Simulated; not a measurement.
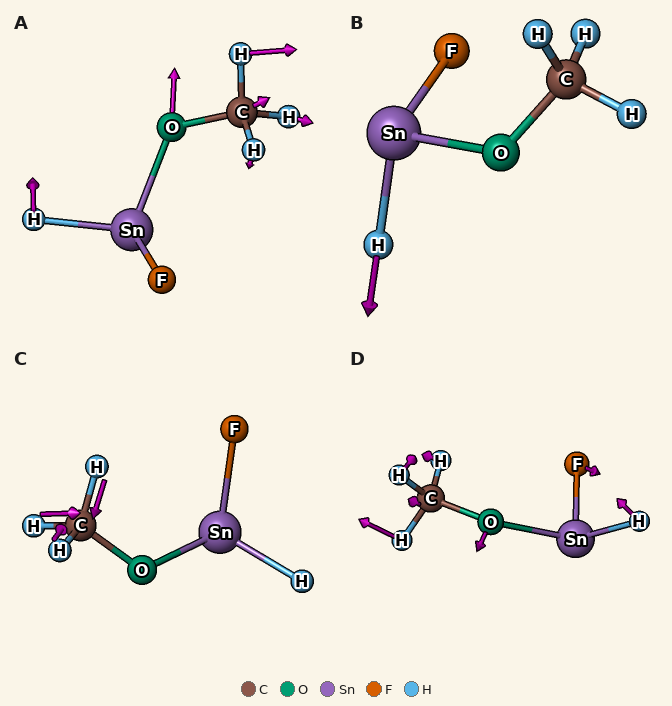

4 normal modes of one molecule or complex, as arrows. Charge 0, doublet. Harmonic vibrations computed with UKS PBE0-D4/def2-TZVP, core potentials on Sn at a stationary point of the same level.

Match the panels to the wavenumbers 149 cm⁻¹, 543 cm⁻¹, 1730 cm⁻¹, 3009 cm⁻¹.

Answer. A: 543 cm⁻¹
B: 1730 cm⁻¹, Sn–H stretching
C: 3009 cm⁻¹, in-phase stretching of 3 C–H bonds
D: 149 cm⁻¹

Cost: the PBE0-D4/def2-TZVP vibrational analysis behind this (8 atoms in its input) took 91 s of wall time on 4 threads of Arm Neoverse V2. The host was shared, so the time is rough. The program was a development build.
